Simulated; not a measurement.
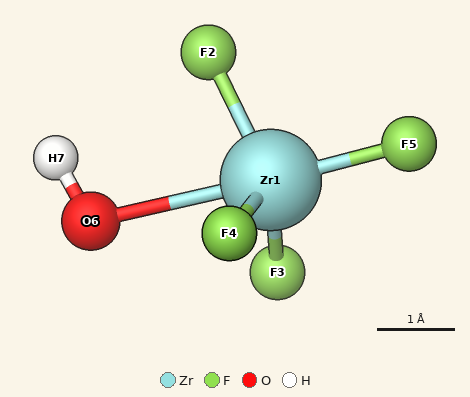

Fig. 1: The starting structure (ball-and-stick view, seen at a tilt; atoms are numbered from 1 in the order of the input). Sticks mark near contacts.

Run report: ZrHOF4, molecular dynamics (part 1 of 3)

- system: ZrHOF4, multiplicity 2
- method: UKS PBE0/def2-SVP

It belongs to a series of runs on one base structure; here: dynamics from the highest image of the converged band. Figures and captions count atoms from 1; the log counts them from 0 in places.

**What the program printed**
```
Engine: dft, x86_64-unknown-linux-gnu
Functional definition: PBE0
  parameter a = 0.25
  parameter kappa = 0.804
  parameter beta = 0.06672455060314922
  exchange = (1 - a)*pbe_x(kappa = kappa, mu = beta*pi^2/3) + a*exact_x
  correlation = pbe_c(beta = beta)
1104 factors; integrals over basis functions are off by at most 2.6e-4 eV
mean field evaluation 1: about -14188.0161 eV, gradient 4.8e1 eV
mean field evaluation 2: about -14158.9589 eV, gradient 1.1e2 eV
mean field evaluation 4: about -14195.4291 eV, gradient 3.1e0 eV
mean field evaluation 8: about -14195.5157 eV, gradient 9.2e-2 eV
mean field evaluation 16: about -14195.5157 eV, gradient 6.5e-4 eV
mean field evaluation 32: about -14195.4099 eV, gradient 9.9e-1 eV
mean field -14195.51574956 eV, -521.6755817301 hartree, gradient 8.0e-6 eV, S^2 0.752565; 2 other end points of the search recorded, 0 dependent functions left out
the calculation of the forces begins
reference -14195.51581250 eV, -521.6755840433 hartree; 29, 28 occupied and 77, 78 virtual orbitals, 1104 factors
md step     0: t =     0.00 fs  T =   100.0 K  F+E_penalty+E_count = -14195.51574956 eV  E_kin = 0.064630 eV  conserved = -14195.45111956 eV  (77 SCF iters)
these checks for a lower state are left out or cut short: starts, cluster_reference, orbital_swaps, neighbouring_geometries, increment
1104 factors; integrals over basis functions are off by at most 2.6e-4 eV
mean field -14195.51546222 eV, -521.6755711706 hartree, gradient 1.2e-5 eV, S^2 0.752574; 0 other end points of the search recorded, 0 dependent functions left out
the calculation of the forces begins
reference -14195.51552517 eV, -521.6755734839 hartree; 29, 28 occupied and 77, 78 virtual orbitals, 1104 factors
md step     1: t =     0.50 fs  T =    99.6 K  F+E_penalty+E_count = -14195.51546222 eV  E_kin = 0.064346 eV  conserved = -14195.45111572 eV  (52 SCF iters)
[... from here on the SCF iterations and repeated set-up lines of each step are left out, up to the last step ...]
md step     2: t =     1.00 fs  T =    98.4 K  F+E_penalty+E_count = -14195.51470535 eV  E_kin = 0.063600 eV  conserved = -14195.45110575 eV  (53 SCF iters)
md step     3: t =     1.50 fs  T =    96.8 K  F+E_penalty+E_count = -14195.51363654 eV  E_kin = 0.062542 eV  conserved = -14195.45109415 eV  (50 SCF iters)
md step     4: t =     2.00 fs  T =    94.9 K  F+E_penalty+E_count = -14195.51243909 eV  E_kin = 0.061353 eV  conserved = -14195.45108577 eV  (40 SCF iters)
md step     5: t =     2.50 fs  T =    93.1 K  F+E_penalty+E_count = -14195.51124544 eV  E_kin = 0.060162 eV  conserved = -14195.45108382 eV  (52 SCF iters)
md step     6: t =     3.00 fs  T =    91.3 K  F+E_penalty+E_count = -14195.51008608 eV  E_kin = 0.058997 eV  conserved = -14195.45108872 eV  (43 SCF iters)
md step     7: t =     3.50 fs  T =    89.4 K  F+E_penalty+E_count = -14195.50888365 eV  E_kin = 0.057786 eV  conserved = -14195.45109785 eV  (51 SCF iters)
md step     8: t =     4.00 fs  T =    87.2 K  F+E_penalty+E_count = -14195.50749463 eV  E_kin = 0.056388 eV  conserved = -14195.45110648 eV  (41 SCF iters)
md step     9: t =     4.50 fs  T =    84.6 K  F+E_penalty+E_count = -14195.50578248 eV  E_kin = 0.054673 eV  conserved = -14195.45110993 eV  (40 SCF iters)
md step    10: t =     5.00 fs  T =    81.4 K  F+E_penalty+E_count = -14195.50369120 eV  E_kin = 0.052586 eV  conserved = -14195.45110557 eV  (51 SCF iters)
md step    11: t =     5.50 fs  T =    77.7 K  F+E_penalty+E_count = -14195.50128612 eV  E_kin = 0.050192 eV  conserved = -14195.45109435 eV  (50 SCF iters)
md step    12: t =     6.00 fs  T =    73.7 K  F+E_penalty+E_count = -14195.49873877 eV  E_kin = 0.047658 eV  conserved = -14195.45108067 eV  (53 SCF iters)
md step    13: t =     6.50 fs  T =    69.9 K  F+E_penalty+E_count = -14195.49625893 eV  E_kin = 0.045189 eV  conserved = -14195.45107039 eV  (51 SCF iters)
md step    14: t =     7.00 fs  T =    66.4 K  F+E_penalty+E_count = -14195.49400467 eV  E_kin = 0.042937 eV  conserved = -14195.45106780 eV  (51 SCF iters)
md step    15: t =     7.50 fs  T =    63.4 K  F+E_penalty+E_count = -14195.49201677 eV  E_kin = 0.040944 eV  conserved = -14195.45107326 eV  (50 SCF iters)
md step    16: t =     8.00 fs  T =    60.5 K  F+E_penalty+E_count = -14195.49021287 eV  E_kin = 0.039130 eV  conserved = -14195.45108301 eV  (54 SCF iters)
md step    17: t =     8.50 fs  T =    57.8 K  F+E_penalty+E_count = -14195.48844465 eV  E_kin = 0.037353 eV  conserved = -14195.45109138 eV  (51 SCF iters)
md step    18: t =     9.00 fs  T =    54.9 K  F+E_penalty+E_count = -14195.48658570 eV  E_kin = 0.035492 eV  conserved = -14195.45109358 eV  (51 SCF iters)
md step    19: t =     9.50 fs  T =    51.9 K  F+E_penalty+E_count = -14195.48460492 eV  E_kin = 0.033517 eV  conserved = -14195.45108812 eV  (50 SCF iters)
md step    20: t =    10.00 fs  T =    48.8 K  F+E_penalty+E_count = -14195.48258981 eV  E_kin = 0.031513 eV  conserved = -14195.45107719 eV  (52 SCF iters)
md step    21: t =    10.50 fs  T =    45.9 K  F+E_penalty+E_count = -14195.48071281 eV  E_kin = 0.029647 eV  conserved = -14195.45106537 eV  (49 SCF iters)
md step    22: t =    11.00 fs  T =    43.5 K  F+E_penalty+E_count = -14195.47916000 eV  E_kin = 0.028103 eV  conserved = -14195.45105749 eV  (49 SCF iters)
md step    23: t =    11.50 fs  T =    41.8 K  F+E_penalty+E_count = -14195.47805548 eV  E_kin = 0.026999 eV  conserved = -14195.45105662 eV  (38 SCF iters)
md step    24: t =    12.00 fs  T =    40.8 K  F+E_penalty+E_count = -14195.47741307 eV  E_kin = 0.026350 eV  conserved = -14195.45106289 eV  (52 SCF iters)
md step    25: t =    12.50 fs  T =    40.3 K  F+E_penalty+E_count = -14195.47713430 eV  E_kin = 0.026061 eV  conserved = -14195.45107344 eV  (49 SCF iters)
md step    26: t =    13.00 fs  T =    40.2 K  F+E_penalty+E_count = -14195.47705356 eV  E_kin = 0.025970 eV  conserved = -14195.45108352 eV  (38 SCF iters)
md step    27: t =    13.50 fs  T =    40.1 K  F+E_penalty+E_count = -14195.47701262 eV  E_kin = 0.025924 eV  conserved = -14195.45108844 eV  (50 SCF iters)
md step    28: t =    14.00 fs  T =    40.0 K  F+E_penalty+E_count = -14195.47693366 eV  E_kin = 0.025848 eV  conserved = -14195.45108575 eV  (38 SCF iters)
md step    29: t =    14.50 fs  T =    39.9 K  F+E_penalty+E_count = -14195.47685687 eV  E_kin = 0.025780 eV  conserved = -14195.45107665 eV  (48 SCF iters)
md step    30: t =    15.00 fs  T =    40.0 K  F+E_penalty+E_count = -14195.47692152 eV  E_kin = 0.025856 eV  conserved = -14195.45106570 eV  (39 SCF iters)
md step    31: t =    15.50 fs  T =    40.6 K  F+E_penalty+E_count = -14195.47729517 eV  E_kin = 0.026236 eV  conserved = -14195.45105874 eV  (76 SCF iters)
md step    32: t =    16.00 fs  T =    41.8 K  F+E_penalty+E_count = -14195.47808409 eV  E_kin = 0.027024 eV  conserved = -14195.45105980 eV  (48 SCF iters)
md step    33: t =    16.50 fs  T =    43.6 K  F+E_penalty+E_count = -14195.47927136 eV  E_kin = 0.028202 eV  conserved = -14195.45106889 eV  (50 SCF iters)
md step    34: t =    17.00 fs  T =    45.9 K  F+E_penalty+E_count = -14195.48071661 eV  E_kin = 0.029635 eV  conserved = -14195.45108203 eV  (50 SCF iters)
md step    35: t =    17.50 fs  T =    48.2 K  F+E_penalty+E_count = -14195.48221742 eV  E_kin = 0.031124 eV  conserved = -14195.45109331 eV  (50 SCF iters)
md step    36: t =    18.00 fs  T =    50.3 K  F+E_penalty+E_count = -14195.48359931 eV  E_kin = 0.032501 eV  conserved = -14195.45109814 eV  (49 SCF iters)
md step    37: t =    18.50 fs  T =    52.1 K  F+E_penalty+E_count = -14195.48478724 eV  E_kin = 0.033692 eV  conserved = -14195.45109526 eV  (49 SCF iters)
md step    38: t =    19.00 fs  T =    53.8 K  F+E_penalty+E_count = -14195.48582573 eV  E_kin = 0.034739 eV  conserved = -14195.45108704 eV  (39 SCF iters)
md step    39: t =    19.50 fs  T =    55.3 K  F+E_penalty+E_count = -14195.48684231 eV  E_kin = 0.035764 eV  conserved = -14195.45107815 eV  (50 SCF iters)
md step    40: t =    20.00 fs  T =    57.1 K  F+E_penalty+E_count = -14195.48797539 eV  E_kin = 0.036902 eV  conserved = -14195.45107331 eV  (49 SCF iters)
md step    41: t =    20.50 fs  T =    59.1 K  F+E_penalty+E_count = -14195.48930023 eV  E_kin = 0.038225 eV  conserved = -14195.45107537 eV  (50 SCF iters)
md step    42: t =    21.00 fs  T =    61.4 K  F+E_penalty+E_count = -14195.49078410 eV  E_kin = 0.039700 eV  conserved = -14195.45108420 eV  (49 SCF iters)
md step    43: t =    21.50 fs  T =    63.7 K  F+E_penalty+E_count = -14195.49228867 eV  E_kin = 0.041192 eV  conserved = -14195.45109670 eV  (50 SCF iters)
md step    44: t =    22.00 fs  T =    65.8 K  F+E_penalty+E_count = -14195.49361877 eV  E_kin = 0.042511 eV  conserved = -14195.45110798 eV  (41 SCF iters)
md step    45: t =    22.50 fs  T =    67.3 K  F+E_penalty+E_count = -14195.49459857 eV  E_kin = 0.043485 eV  conserved = -14195.45111345 eV  (49 SCF iters)
md step    46: t =    23.00 fs  T =    68.1 K  F+E_penalty+E_count = -14195.49514338 eV  E_kin = 0.044033 eV  conserved = -14195.45111087 eV  (40 SCF iters)
md step    47: t =    23.50 fs  T =    68.4 K  F+E_penalty+E_count = -14195.49529341 eV  E_kin = 0.044192 eV  conserved = -14195.45110171 eV  (51 SCF iters)
md step    48: t =    24.00 fs  T =    68.2 K  F+E_penalty+E_count = -14195.49519007 eV  E_kin = 0.044099 eV  conserved = -14195.45109082 eV  (48 SCF iters)
md step    49: t =    24.50 fs  T =    68.0 K  F+E_penalty+E_count = -14195.49500151 eV  E_kin = 0.043918 eV  conserved = -14195.45108400 eV  (49 SCF iters)
md step    50: t =    25.00 fs  T =    67.7 K  F+E_penalty+E_count = -14195.49483312 eV  E_kin = 0.043748 eV  conserved = -14195.45108502 eV  (49 SCF iters)
md step    51: t =    25.50 fs  T =    67.4 K  F+E_penalty+E_count = -14195.49466945 eV  E_kin = 0.043576 eV  conserved = -14195.45109354 eV  (53 SCF iters)
md step    52: t =    26.00 fs  T =    67.0 K  F+E_penalty+E_count = -14195.49437959 eV  E_kin = 0.043274 eV  conserved = -14195.45110525 eV  (50 SCF iters)
md step    53: t =    26.50 fs  T =    66.0 K  F+E_penalty+E_count = -14195.49378310 eV  E_kin = 0.042669 eV  conserved = -14195.45111428 eV  (49 SCF iters)
md step    54: t =    27.00 fs  T =    64.4 K  F+E_penalty+E_count = -14195.49274053 eV  E_kin = 0.041624 eV  conserved = -14195.45111621 eV  (49 SCF iters)
md step    55: t =    27.50 fs  T =    62.1 K  F+E_penalty+E_count = -14195.49122196 eV  E_kin = 0.040112 eV  conserved = -14195.45111014 eV  (49 SCF iters)
md step    56: t =    28.00 fs  T =    59.1 K  F+E_penalty+E_count = -14195.48932171 eV  E_kin = 0.038223 eV  conserved = -14195.45109869 eV  (39 SCF iters)
md step    57: t =    28.50 fs  T =    55.9 K  F+E_penalty+E_count = -14195.48721729 eV  E_kin = 0.036130 eV  conserved = -14195.45108688 eV  (49 SCF iters)
md step    58: t =    29.00 fs  T =    52.6 K  F+E_penalty+E_count = -14195.48509399 eV  E_kin = 0.034015 eV  conserved = -14195.45107924 eV  (50 SCF iters)
md step    59: t =    29.50 fs  T =    49.5 K  F+E_penalty+E_count = -14195.48307172 eV  E_kin = 0.031993 eV  conserved = -14195.45107854 eV  (41 SCF iters)
md step    60: t =    30.00 fs  T =    46.5 K  F+E_penalty+E_count = -14195.48116247 eV  E_kin = 0.030078 eV  conserved = -14195.45108438 eV  (49 SCF iters)
md step    61: t =    30.50 fs  T =    43.6 K  F+E_penalty+E_count = -14195.47927644 eV  E_kin = 0.028183 eV  conserved = -14195.45109347 eV  (41 SCF iters)
md step    62: t =    31.00 fs  T =    40.5 K  F+E_penalty+E_count = -14195.47727367 eV  E_kin = 0.026173 eV  conserved = -14195.45110089 eV  (52 SCF iters)
md step    63: t =    31.50 fs  T =    37.0 K  F+E_penalty+E_count = -14195.47504077 eV  E_kin = 0.023939 eV  conserved = -14195.45110219 eV  (77 SCF iters)
md step    64: t =    32.00 fs  T =    33.2 K  F+E_penalty+E_count = -14195.47255985 eV  E_kin = 0.021464 eV  conserved = -14195.45109554 eV  (49 SCF iters)
md step    65: t =    32.50 fs  T =    29.2 K  F+E_penalty+E_count = -14195.46993637 eV  E_kin = 0.018854 eV  conserved = -14195.45108282 eV  (50 SCF iters)
md step    66: t =    33.00 fs  T =    25.2 K  F+E_penalty+E_count = -14195.46736853 eV  E_kin = 0.016299 eV  conserved = -14195.45106922 eV  (49 SCF iters)
md step    67: t =    33.50 fs  T =    21.7 K  F+E_penalty+E_count = -14195.46506782 eV  E_kin = 0.014007 eV  conserved = -14195.45106055 eV  (48 SCF iters)
md step    68: t =    34.00 fs  T =    18.7 K  F+E_penalty+E_count = -14195.46316918 eV  E_kin = 0.012109 eV  conserved = -14195.45106032 eV  (38 SCF iters)
md step    69: t =    34.50 fs  T =    16.4 K  F+E_penalty+E_count = -14195.46167739 eV  E_kin = 0.010610 eV  conserved = -14195.45106773 eV  (37 SCF iters)
md step    70: t =    35.00 fs  T =    14.5 K  F+E_penalty+E_count = -14195.46047898 eV  E_kin = 0.009401 eV  conserved = -14195.45107818 eV  (49 SCF iters)
md step    71: t =    35.50 fs  T =    12.9 K  F+E_penalty+E_count = -14195.45941296 eV  E_kin = 0.008327 eV  conserved = -14195.45108578 eV  (50 SCF iters)
md step    72: t =    36.00 fs  T =    11.3 K  F+E_penalty+E_count = -14195.45836147 eV  E_kin = 0.007275 eV  conserved = -14195.45108644 eV  (52 SCF iters)
md step    73: t =    36.50 fs  T =     9.6 K  F+E_penalty+E_count = -14195.45731376 eV  E_kin = 0.006234 eV  conserved = -14195.45107968 eV  (49 SCF iters)
md step    74: t =    37.00 fs  T =     8.2 K  F+E_penalty+E_count = -14195.45637425 eV  E_kin = 0.005306 eV  conserved = -14195.45106857 eV  (48 SCF iters)
md step    75: t =    37.50 fs  T =     7.2 K  F+E_penalty+E_count = -14195.45571542 eV  E_kin = 0.004657 eV  conserved = -14195.45105807 eV  (80 SCF iters)
md step    76: t =    38.00 fs  T =     6.9 K  F+E_penalty+E_count = -14195.45550066 eV  E_kin = 0.004448 eV  conserved = -14195.45105279 eV  (54 SCF iters)
md step    77: t =    38.50 fs  T =     7.4 K  F+E_penalty+E_count = -14195.45581227 eV  E_kin = 0.004757 eV  conserved = -14195.45105509 eV  (49 SCF iters)
md step    78: t =    39.00 fs  T =     8.6 K  F+E_penalty+E_count = -14195.45661427 eV  E_kin = 0.005550 eV  conserved = -14195.45106417 eV  (88 SCF iters)
md step    79: t =    39.50 fs  T =    10.3 K  F+E_penalty+E_count = -14195.45776488 eV  E_kin = 0.006688 eV  conserved = -14195.45107639 eV  (48 SCF iters)
md step    80: t =    40.00 fs  T =    12.4 K  F+E_penalty+E_count = -14195.45907374 eV  E_kin = 0.007987 eV  conserved = -14195.45108668 eV  (49 SCF iters)
md step    81: t =    40.50 fs  T =    14.4 K  F+E_penalty+E_count = -14195.46038115 eV  E_kin = 0.009290 eV  conserved = -14195.45109068 eV  (48 SCF iters)
md step    82: t =    41.00 fs  T =    16.3 K  F+E_penalty+E_count = -14195.46162527 eV  E_kin = 0.010538 eV  conserved = -14195.45108690 eV  (48 SCF iters)
md step    83: t =    41.50 fs  T =    18.2 K  F+E_penalty+E_count = -14195.46286462 eV  E_kin = 0.011787 eV  conserved = -14195.45107770 eV  (37 SCF iters)
md step    84: t =    42.00 fs  T =    20.4 K  F+E_penalty+E_count = -14195.46424100 eV  E_kin = 0.013173 eV  conserved = -14195.45106841 eV  (48 SCF iters)
md step    85: t =    42.50 fs  T =    22.9 K  F+E_penalty+E_count = -14195.46589688 eV  E_kin = 0.014832 eV  conserved = -14195.45106470 eV  (41 SCF iters)
md step    86: t =    43.00 fs  T =    26.0 K  F+E_penalty+E_count = -14195.46788811 eV  E_kin = 0.016819 eV  conserved = -14195.45106955 eV  (46 SCF iters)
md step    87: t =    43.50 fs  T =    29.5 K  F+E_penalty+E_count = -14195.47013860 eV  E_kin = 0.019057 eV  conserved = -14195.45108150 eV  (48 SCF iters)
md step    88: t =    44.00 fs  T =    33.1 K  F+E_penalty+E_count = -14195.47246247 eV  E_kin = 0.021367 eV  conserved = -14195.45109545 eV  (49 SCF iters)
md step    89: t =    44.50 fs  T =    36.4 K  F+E_penalty+E_count = -14195.47464198 eV  E_kin = 0.023536 eV  conserved = -14195.45110555 eV  (48 SCF iters)
md step    90: t =    45.00 fs  T =    39.3 K  F+E_penalty+E_count = -14195.47651873 eV  E_kin = 0.025411 eV  conserved = -14195.45110799 eV  (49 SCF iters)
md step    91: t =    45.50 fs  T =    41.7 K  F+E_penalty+E_count = -14195.47805270 eV  E_kin = 0.026950 eV  conserved = -14195.45110278 eV  (47 SCF iters)
md step    92: t =    46.00 fs  T =    43.7 K  F+E_penalty+E_count = -14195.47932288 eV  E_kin = 0.028229 eV  conserved = -14195.45109341 eV  (49 SCF iters)
md step    93: t =    46.50 fs  T =    45.5 K  F+E_penalty+E_count = -14195.48047410 eV  E_kin = 0.029389 eV  conserved = -14195.45108485 eV  (47 SCF iters)
md step    94: t =    47.00 fs  T =    47.3 K  F+E_penalty+E_count = -14195.48163866 eV  E_kin = 0.030557 eV  conserved = -14195.45108153 eV  (76 SCF iters)
md step    95: t =    47.50 fs  T =    49.2 K  F+E_penalty+E_count = -14195.48286736 eV  E_kin = 0.031782 eV  conserved = -14195.45108540 eV  (51 SCF iters)
md step    96: t =    48.00 fs  T =    51.1 K  F+E_penalty+E_count = -14195.48409905 eV  E_kin = 0.033004 eV  conserved = -14195.45109518 eV  (48 SCF iters)
```

Cost: the PBE0/def2-SVP dynamics run behind this (7 atoms in its input) took 16 min of wall time on 4 threads of Intel Xeon Platinum 8259CL (Skylake/Cascade Lake), with a peak memory of 0.42 GiB. Command: `dft run input.yaml --threads 4 --pin off --max-ram 5120MiB --backend cpu --events-out ev --progress --plain --runs-dir out`. The host was shared, and the program was a development build.
